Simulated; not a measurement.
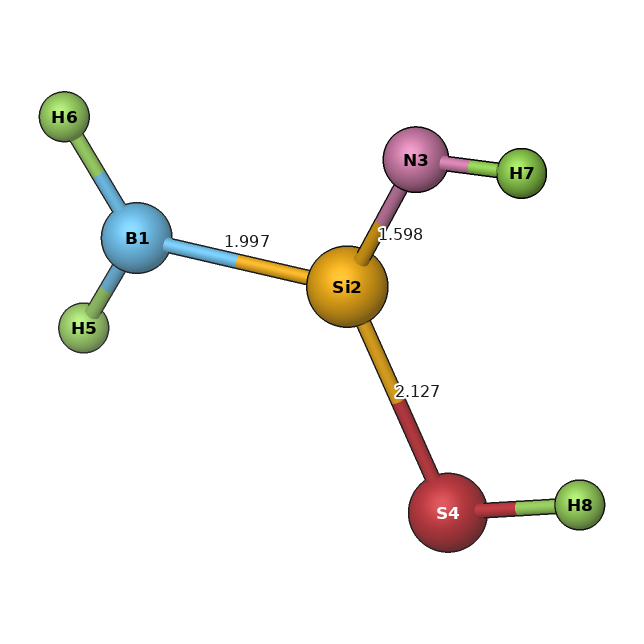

The numbers beside the sticks are distances in Å. Sticks don't show bond order. The geometry was computed by an optimisation with PBE0-D4/def2-TZVP. No frequency run is at hand to confirm it as a minimum.

**Assign a bond order to each marked bond.**

B1–Si2 single; Si2–N3 double; Si2–S4 single.

**Give the structure as SMILES.**

[H]/N=[Si](/B)S

A run of the PBE0-D4/def2-TZVP relaxation behind this (8 atoms in its input) needed 2.7 min of wall time on 2 threads of Arm Neoverse V2. The host was shared, so the time is rough. The program was a development build.
